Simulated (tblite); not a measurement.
**CH4F2NOTa: single-point calculation**

- system: CH4F2NOTa
- method: IPEA1-xTB, R-SCC (tblite 0.8.0)

The geometry: force field.

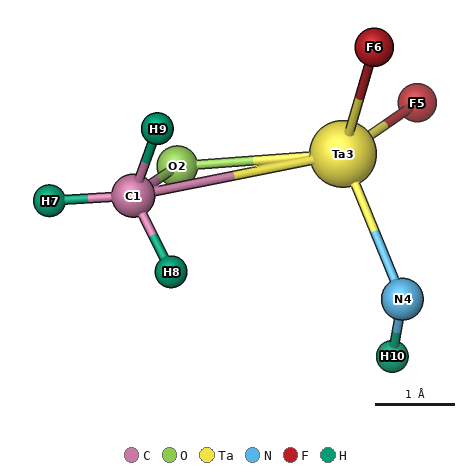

The input geometry (ball-and-stick view, seen at a tilt; atoms are numbered from 1 in the order of the input). Sticks mark near contacts.

Input file (run.py):
```python
"""IPEA1-xTB single point"""
import json
import numpy as np
from tblite.interface import Calculator
from tblite.interface import symbols_to_numbers

geometry = """
C     -0.007100    -1.653900     0.435700
O     -1.040000    -0.861700    -0.224000
Ta    -0.404900     1.162300    -0.060800
N      1.392400     1.402700    -1.059000
F     -1.837000     2.443500    -0.851800
F     -0.048300     1.638600     1.980900
H     -0.304300    -2.680800     0.396000
H      0.957600    -1.445900    -0.092300
H      0.029900    -1.263000     1.522300
H      1.344800     1.207000    -2.044000
"""
lines = [l.split() for l in geometry.strip().splitlines()]
symbols = [l[0] for l in lines]
numbers = np.array(symbols_to_numbers(symbols))
positions = np.array([l[1:4] for l in lines], float) / 0.5291772

xtb = Calculator("IPEA1-xTB", numbers, positions, charge=0, uhf=0)
xtb.set("accuracy", 0.3)
wfn = xtb.singlepoint()

print(f"Energy: {wfn.get('energy'):.8f} Eh")
eps = np.atleast_2d(wfn.get("orbital-energies")) * 27.211386
occ = np.atleast_2d(wfn.get("orbital-occupations"))
filled = occ.sum(axis=0) if eps.shape[0] == 1 else occ[0]
homo = np.nonzero(filled > 0.5)[0].max()
print("  MO   occupation   energy/eV")
for i in range(max(0, homo - 4), min(eps.shape[1], homo + 5)):
    print(f"{i + 1:4d} {filled[i]:10.4f} {eps[0, i]:12.4f}")
mu = wfn.get("dipole") * 2.541746
print(f"Dipole moment: {np.linalg.norm(mu):.4f} D, components " + " ".join(f"{c:.4f}" for c in mu))
q = wfn.get("charges")
print("Charges:", " ".join(f"{s}{i + 1}={c:+.4f}" for i, (s, c) in enumerate(zip(symbols, q))))
out = {k: np.asarray(wfn.get(k)).tolist() for k in ("energy", "gradient", "charges", "dipole", "orbital-energies", "orbital-occupations")}
out.update(symbols=symbols, positions=(positions * 0.529177210903).tolist())
json.dump(out, open("results.json", "w"))
```

Command:
```bash
python run.py
```

Log:
```
------------------------------------------------------------
  cycle        total energy    energy error   density error
------------------------------------------------------------
      1     -25.17739713705  -2.5277407E+01   8.4791675E-01
      2     -23.33514625268   1.8422509E+00   1.0570042E+00
      3     -25.76464274322  -2.4294965E+00   4.3364951E-01
      4     -26.10336073175  -3.3871799E-01   1.6017289E-01
      5     -26.17645685085  -7.3096119E-02   7.1803486E-02
      6     -26.20621714126  -2.9760290E-02   2.2702076E-02
      7     -26.20751666551  -1.2995242E-03   8.4281535E-03
      8     -26.20771700966  -2.0034415E-04   3.0983616E-03
      9     -26.20774080345  -2.3793786E-05   1.3741066E-03
     10     -26.20774444801  -3.6445635E-06   2.0652054E-04
     11     -26.20774450785  -5.9833379E-08   6.8195970E-05
     12     -26.20774452718  -1.9335793E-08   2.4048983E-05
     13     -26.20774452825  -1.0725287E-09   4.4943293E-06
------------------------------------------------------------

 total:                                   0.021 sec
Energy: -26.20774453 Eh
  MO   occupation   energy/eV
  15     2.0000     -14.2011
  16     2.0000     -13.3334
  17     2.0000     -13.1659
  18     2.0000     -12.5146
  19     2.0000     -12.3222
  20     0.0000     -10.0274
  21     0.0000      -9.4631
  22     0.0000      -8.2982
  23     0.0000      -7.6964
Dipole moment: 4.6846 D, components 0.4518 -4.4762 -1.3058
Charges: C1=+0.0408 O2=-0.3034 Ta3=+0.8315 N4=-0.3307 F5=-0.2933 F6=-0.3098 H7=+0.0651 H8=+0.0607 H9=+0.0495 H10=+0.1896
```

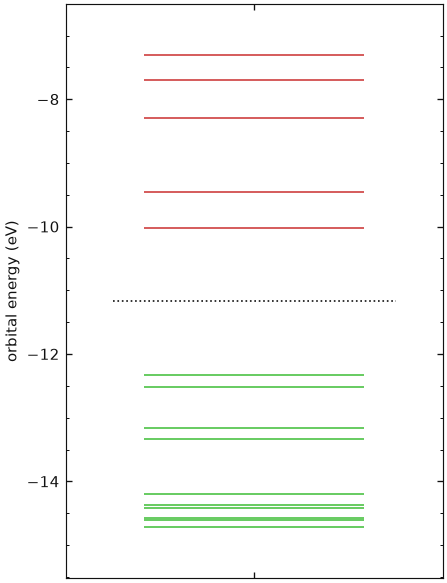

Orbital energies near the frontier; the dotted line parts filled from empty levels, and levels within 0.02 eV of each other stand side by side. Highest filled −12.32 eV, lowest empty −10.03 eV, 2.29 eV apart.

Results in brief:

| quantity | value |
| --- | --- |
| outcome | converged |
| total energy | −26.207745 hartree |
| basis functions | 42 |
| largest force | 6.348 eV/Å |
| HOMO | −12.32 eV |
| LUMO | −10.03 eV |
| dipole moment | 4.68 D |
| hardware | 1 thread of Intel Xeon @ 2.50GHz (Skylake/Cascade Lake), 189 GiB of memory available, shared host |
| peak memory | 0.067 GiB |

Settings chosen away from the usual ones: accuracy.

The tblite run behind this (10 atoms in its input) took 0.31 s of wall time on one thread of Intel Xeon at 2.5 GHz (Skylake/Cascade Lake). The machine was shared with other jobs, which can slow a run.
